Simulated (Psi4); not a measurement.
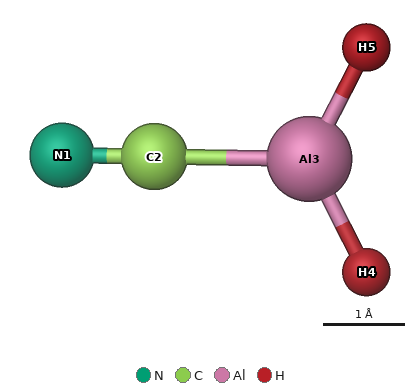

The input geometry (ball-and-stick view, seen at a tilt; atoms are numbered from 1 in the order of the input). Sticks mark near contacts. Bond lengths as drawn: Al–C 1.94 Å, Al–H 1.57 Å and C–N 1.15 Å.

# Run report: CH$_{2}$AlN, single-point calculation

The run: single-point calculation of CH$_{2}$AlN, SMILES N#[C][AlH2]. Method and program: CCSD(T)/def2-SVP, RHF (Psi4 1.11).

The geometry comes from this level: PBE0-D4/def2-TZVP.

The program's output
```
=> Loading Basis Set <=

    Name: DEF2-SVP
    Role: ORBITAL
    Keyword: BASIS

         ---------------------------------------------------------
                                   SCF
                              RHF Reference
                        1 Threads,   1525 MiB Core
         ---------------------------------------------------------

  ==> Geometry <==

    Molecular point group: c1
    Full point group: C1

    Geometry (in Angstrom), charge = 0, multiplicity = 1:

       Center              X                  Y                   Z               Mass
    ------------   -----------------  -----------------  -----------------  -----------------
         N            1.104342448041    -1.071298190028     1.128522969997    14.003074004430
         C            0.436242448041    -0.423298190028     0.446122969997    12.000000000000
         AL          -0.685157551959     0.664701809972    -0.700277030003    26.981538530000
         H           -1.907657551959    -0.048198190028    -1.385877030003     1.007825032230
         H           -0.287657551959     2.177901809972    -0.858277030003     1.007825032230

  Running in c1 symmetry.

  Rotational constants: A =      4.25710  B =      0.16386  C =      0.15779 [cm^-1]
  Rotational constants: A = 127624.57772  B =   4912.52526  C =   4730.44117 [MHz]
  Nuclear repulsion =   69.014155576228063

  Charge       = 0
  Multiplicity = 1
  Electrons    = 28
  Nalpha       = 14
  Nbeta        = 14

  ==> Algorithm <==

  SCF Algorithm Type is PK.
  DIIS enabled.
  MOM disabled.
  Fractional occupation disabled.
  Guess Type is SAD.
  Energy threshold   = 1.00e-08
  Density threshold  = 1.00e-08
  Integral threshold = 1.00e-12

  ==> Primary Basis <==

  Basis Set: DEF2-SVP
    Blend: DEF2-SVP
    Number of shells: 26
    Number of basis functions: 56
    Number of Cartesian functions: 59
    Spherical Harmonics?: true
    Max angular momentum: 2

  ==> Integral Setup <==

  Using in-core PK algorithm.
   Calculation information:
      Number of atoms:                   5
      Number of AO shells:              26
      Number of primitives:             52
      Number of atomic orbitals:        59
      Number of basis functions:        56

      Integral cutoff                 1.00e-12
      Number of threads:                 1

  Performing in-core PK
  Using 2548812 doubles for integral storage.
  We computed 57749 shell quartets total.
  Whereas there are 61776 unique shell quartets.

  ==> DiskJK: Disk-Based J/K Matrices <==

    J tasked:                  Yes
    K tasked:                  Yes
    wK tasked:                  No
    Memory [MiB]:             1144
    Schwarz Cutoff:          1E-12

  Minimum eigenvalue in the overlap matrix is 3.2785426539E-03.
  Reciprocal condition number of the overlap matrix is 8.2891489662E-04.
    Using symmetric orthogonalization.

  ==> Pre-Iterations <==

  SCF Guess: Superposition of Atomic Densities via on-the-fly atomic UHF (no occupation information).

   -------------------------
    Irrep   Nso     Nmo
   -------------------------
     A         56      56
   -------------------------
    Total      56      56
   -------------------------

  ==> Iterations <==

                        Total Energy        Delta E     RMS |[F,P]|

   @RHF iter SAD:  -333.99525944802360   -3.33995e+02   0.00000e+00
   @RHF iter   1:  -335.20132943871232   -3.35201e+02   4.49529e-03 ADIIS+DIIS
   @RHF iter   2:  -335.22242969888373   -2.11003e-02   3.79673e-03 EDIIS+DIIS
   @RHF iter   3:  -335.24177081231107   -1.93411e-02   4.43299e-04 EDIIS+DIIS
   @RHF iter   4:  -335.24234550285945   -5.74691e-04   1.70501e-04 ADIIS+DIIS
   @RHF iter   5:  -335.24241438473894   -6.88819e-05   3.34319e-05 DIIS
   @RHF iter   6:  -335.24241902574704   -4.64101e-06   1.08351e-05 DIIS
   @RHF iter   7:  -335.24241974515360   -7.19407e-07   7.05235e-06 DIIS
   @RHF iter   8:  -335.24242001584884   -2.70695e-07   3.20431e-06 DIIS
   @RHF iter   9:  -335.24242012921496   -1.13366e-07   1.45168e-06 DIIS
   @RHF iter  10:  -335.24242015628840   -2.70734e-08   3.78392e-07 DIIS
   @RHF iter  11:  -335.24242015714862   -8.60211e-10   4.66304e-08 DIIS
   @RHF iter  12:  -335.24242015715976   -1.11413e-11   1.63969e-08 DIIS
   @RHF iter  13:  -335.24242015716061   -8.52651e-13   2.53910e-09 Converged
  Energy and wave function converged.

  ==> Post-Iterations <==

    Orbital Energies [Eh]
    ---------------------

    Doubly Occupied:

       1A    -58.499150     2A    -15.582487     3A    -11.247253
       4A     -4.933899     5A     -3.253013     6A     -3.250038
       7A     -3.249170     8A     -1.202811     9A     -0.691287
      10A     -0.568848    11A     -0.513255    12A     -0.489341
      13A     -0.477611    14A     -0.453684

    Virtual:

      15A      0.012007    16A      0.122826    17A      0.131502
      18A      0.133554    19A      0.206469    20A      0.208495
      21A      0.288130    22A      0.370348    23A      0.425988
      24A      0.449676    25A      0.555211    26A      0.616972
      27A      0.621060    28A      0.643813    29A      0.648403
      30A      0.776492    31A      0.799274    32A      0.814175
      33A      0.861885    34A      0.896385    35A      1.024434
      36A      1.054610    37A      1.125609    38A      1.138722
      39A      1.285861    40A      1.449781    41A      1.755836
      42A      1.760141    43A      1.820869    44A      1.883482
      45A      1.911728    46A      1.916875    47A      1.994010
      48A      2.030209    49A      2.270025    50A      2.422379
      51A      2.601645    52A      2.603342    53A      2.999255
      54A      3.229875    55A      3.246470    56A      3.724012

    Final Occupation by Irrep:
              A
    DOCC [    14 ]
    NA   [    14 ]
    NB   [    14 ]

  @RHF Final Energy:  -335.24242015715987

   => Energetics <=

    Nuclear Repulsion Energy =             69.0141555762280632
    One-Electron Energy =                -599.6894551428990781
    Two-Electron Energy =                 195.4328794095111448
    Total Energy =                       -335.2424201571598701

Computation Completed

Properties will be evaluated at   0.000000,   0.000000,   0.000000 [a0]

Properties computed using the SCF density matrix

 Multipole Moments:

 ------------------------------------------------------------------------------------
     Multipole            Electronic (a.u.)      Nuclear  (a.u.)        Total (a.u.)
 ------------------------------------------------------------------------------------

 L = 1.  Multiply by 2.5417464519 to convert [e a0] to [Debye]
 Dipole X            :          0.6395553           -1.4258200           -0.7862647
 Dipole Y            :         -0.6203196            1.3831863            0.7628667
 Dipole Z            :          0.6543154           -1.4576532           -0.8033378
 Magnitude           :                                                    1.3585026

 ------------------------------------------------------------------------------------

	total time  =          0 seconds =       0.00 minutes
 MINTS: Wrapper to libmints.

   Calculation information:
      Number of threads:                 1
      Number of atoms:                   5
      Number of AO shells:              26
      Number of SO shells:              26
      Number of primitives:             52
      Number of atomic orbitals:        59
      Number of basis functions:        56

      Number of irreps:                  1
      Integral cutoff                 1.00e-12
      Number of functions per irrep: [  56 ]

 OEINTS: Overlap, kinetic, potential, dipole, and quadrupole integrals
         stored in file 35.

      Computing two-electron integrals...done
      Computed 1177939 non-zero two-electron integrals.
        Stored in file 33.

	Wfn Parameters:
	--------------------
	Wavefunction         = CCSD_T
	Number of irreps     = 1
	Number of MOs        = 56
	Number of active MOs = 49
	AO-Basis             = NONE
	Semicanonical        = false
	Reference            = RHF
	Print Level          = 1

	IRREP	# MOs	# FZDC	# DOCC	# SOCC	# VIRT	# FZVR
	-----	-----	------	------	------	------	------
	 A	   56	    7	    7	    0	    42	    0
	Transforming integrals...
	IWL integrals will be deleted.
	(OO|OO)...
	Presorting SO-basis two-electron integrals.
	Sorting File: SO Ints (nn|nn) nbuckets = 1
	Constructing frozen core operators
	Starting first half-transformation.
	Sorting half-transformed integrals.
	First half integral transformation complete.
	Starting second half-transformation.
	Two-electron integral transformation complete.
	(OO|OV)...
	Starting second half-transformation.
	Two-electron integral transformation complete.
	(OO|VV)...
	Starting second half-transformation.
	Two-electron integral transformation complete.
	(OV|OO)...
	Starting first half-transformation.
	Sorting half-transformed integrals.
	First half integral transformation complete.
	Starting second half-transformation.
	Two-electron integral transformation complete.
	(OV|OV)...
	Starting second half-transformation.
	Two-electron integral transformation complete.
	(OV|VV)...
	Starting second half-transformation.
	Two-electron integral transformation complete.
	(VV|OO)...
	Starting first half-transformation.
	Sorting half-transformed integrals.
	First half integral transformation complete.
	Starting second half-transformation.
	Two-electron integral transformation complete.
	(VV|OV)...
	Starting second half-transformation.
	Two-electron integral transformation complete.
	(VV|VV)...
	Starting second half-transformation.
	Two-electron integral transformation complete.
	Frozen core energy     =   -366.05366720567110

	Size of irrep 0 of <ab|cd> integrals:      3.112 (MW) /     24.894 (MB)
	Total:                                     3.112 (MW) /     24.894 (MB)

	Size of irrep 0 of <ia|bc> integrals:      0.519 (MW) /      4.149 (MB)
	Total:                                     0.519 (MW) /      4.149 (MB)

	Size of irrep 0 of tijab amplitudes:       0.086 (MW) /      0.691 (MB)
	Total:                                     0.086 (MW) /      0.691 (MB)

	Nuclear Rep. energy          =     69.01415557622806
	SCF energy                   =   -335.24242015715987
	One-electron energy          =    -67.61213992660743
	Two-electron energy          =     29.40923139889013
	Reference energy             =   -335.24242015716032

	total time  =          1 seconds =       0.02 minutes
            **************************
            *                        *
            *        CCENERGY        *
            *                        *
            **************************

    Nuclear Rep. energy (wfn)     =   69.014155576228063
    SCF energy          (wfn)     = -335.242420157159870
    Reference energy    (file100) = -335.242420157160325

    Input parameters:
    -----------------
    Wave function   =     CCSD_T
    Reference wfn   =     RHF
    Brueckner       =     No
    Memory (Mbytes) =     1600.0
    Maxiter         =     50
    R_Convergence   =     1.0e-07
    E_Convergence   =     1.0e-06
    Restart         =     Yes
    DIIS            =     Yes
    AO Basis        =     NONE
    ABCD            =     NEW
    Cache Level     =     2
    Cache Type      =     LOW
    Print Level     =     1
    Num. of threads =     1
    # Amps to Print =     10
    Print MP2 Amps? =     No
    Analyze T2 Amps =     No
    Print Pair Ener =     No
    Local CC        =     No
    SCS-MP2         =     False
    SCSN-MP2        =     False
    SCS-CCSD        =     False

MP2 correlation energy -0.3387244855920659
                Solving CC Amplitude Equations
                ------------------------------
  Iter             Energy              RMS        T1Diag      D1Diag    New D1Diag    D2Diag
  ----     ---------------------    ---------   ----------  ----------  ----------   --------
     0        -0.338724485592066    0.000e+00    0.000000    0.000000    0.000000    0.161202
     1        -0.341768149035556    6.938e-02    0.010803    0.025557    0.025557    0.156274
     2        -0.355697363817203    2.657e-02    0.011340    0.025899    0.025899    0.168285
     3        -0.358583197867338    1.023e-02    0.013067    0.029298    0.029298    0.173163
     4        -0.358875637802578    3.249e-03    0.013272    0.029575    0.029575    0.175066
     5        -0.358999531815078    1.095e-03    0.013343    0.029651    0.029651    0.175712
     6        -0.359004241192738    2.716e-04    0.013339    0.029654    0.029654    0.175811
     7        -0.359006125310372    8.423e-05    0.013335    0.029652    0.029652    0.175827
     8        -0.359008513960716    2.935e-05    0.013334    0.029654    0.029654    0.175835
     9        -0.359008501947192    8.747e-06    0.013334    0.029655    0.029655    0.175836
    10        -0.359008313081159    3.300e-06    0.013334    0.029656    0.029656    0.175836
    11        -0.359008437001299    1.376e-06    0.013334    0.029656    0.029656    0.175836
    12        -0.359008391432995    4.076e-07    0.013334    0.029656    0.029656    0.175836
    13        -0.359008401035075    1.400e-07    0.013334    0.029656    0.029656    0.175836
    14        -0.359008399747632    4.978e-08    0.013334    0.029656    0.029656    0.175836

    Iterations converged.

    Largest TIA Amplitudes:
              5  15        -0.0213086556
              4  17         0.0160824969
              6  17         0.0130472723
              5  22        -0.0125025789
              5  32         0.0112943449
              2   4         0.0111433590
              3   3        -0.0106869203
              4   2        -0.0094135204
              2   1        -0.0093978026
              4   6        -0.0091107713

    Largest TIjAb Amplitudes:
      5   5   5   5        -0.0829742067
      4   4   2   2        -0.0469991319
      5   5   0   5        -0.0374610766
      5   5   5   0        -0.0374610766
      4   5   2   5        -0.0365529778
      5   4   5   2        -0.0365529778
      6   6   2   2        -0.0337600723
      4   4   6   6        -0.0306400569
      4   5   6   5        -0.0292223880
      5   4   5   6        -0.0292223880

    SCF energy       (wfn)                    = -335.242420157159870
    Reference energy (file100)                = -335.242420157160325

    Opposite-spin MP2 correlation energy      =   -0.259859129340122
    Same-spin MP2 correlation energy          =   -0.078865356251944
    Singles MP2 correlation energy            =   -0.000000000000000
    MP2 correlation energy                    =   -0.338724485592066
      * MP2 total energy                      = -335.581144642752406

    Opposite-spin CCSD correlation energy     =   -0.292870490410285
    Same-spin CCSD correlation energy         =   -0.066137909337347
    Singles CCSD correlation energy           =    0.000000000000000
    CCSD correlation energy                   =   -0.359008399747632
      * CCSD total energy                     = -335.601428556907933

            **************************
            *                        *
            *        CCTRIPLES       *
            *                        *
            **************************

    Wave function   =    CCSD_T
    Reference wfn   =      RHF

    Nuclear Rep. energy (wfn)                =   69.014155576228063
    SCF energy          (wfn)                = -335.242420157159870
    Reference energy    (file100)            = -335.242420157160325
    CCSD energy         (file100)            =   -0.359008399747632
    Total CCSD energy   (file100)            = -335.601428556907933

    Number of ijk index combinations:               84
    Approx. words needed per explicit thread:          296352
    Number of threads for explicit ijk threading:    1

    MKL num_threads set to 1 for explicit threading.

    (T) energy                                =   -0.013731859917520
      * CCSD(T) total energy                  = -335.615160416825461
```

Standard output
```
total energy -335.61516042 hartree = -9132.55368 eV
```

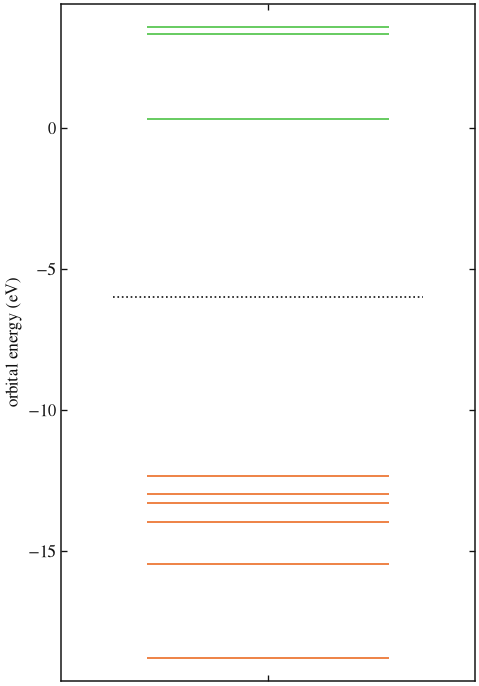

Orbital energies near the frontier (SCF reference); the dotted line parts filled from empty levels, and levels within 0.02 eV of each other stand side by side. Highest filled −12.35 eV, lowest empty 0.33 eV, 12.68 eV apart.

This output came from the following input.

Input file (calc.py)
```python
import psi4

psi4.set_memory(1600000000)
psi4.set_num_threads(1)
psi4.core.set_output_file('psi4.out', False)

geom = psi4.geometry("""
0 1
N      1.382300    -1.346000     1.394200
C      0.714200    -0.698000     0.711800
Al    -0.407200     0.390000    -0.434600
H     -1.629700    -0.322900    -1.120200
H     -0.009700     1.903200    -0.592600
symmetry c1
""")

options = {'basis': 'def2-SVP', 'reference': 'rhf', 'scf_type': 'pk', 'num_frozen_docc': 7, 'orbital_optimizer_package': 'ooo'}
psi4.set_options(options)

energy_value = psi4.energy("ccsd(t)")
print(f'total energy {energy_value:.8f} hartree = {energy_value * 27.211386:.5f} eV')
```

Launch command:
```bash
python calc.py
```

Key numbers

| quantity | value |
| --- | --- |
| outcome | converged |
| total energy | −335.615160 hartree |
| SCF energy | −335.242420 hartree |
| MP2 energy | −335.581145 hartree |
| CCSD energy | −335.601429 hartree |
| correlation energy | −0.372740 hartree |
| (T) correction | −0.013732 hartree |
| basis functions | 56 |
| T1 diagnostic | 0.013 |
| HOMO of the SCF reference | −12.35 eV |
| LUMO of the SCF reference | 0.33 eV |
| hardware | 1 thread of Intel Xeon (Granite Rapids), 16 GiB of memory available, shared host |
| wall time | 2.5 s |
| peak memory | 0.22 GiB |
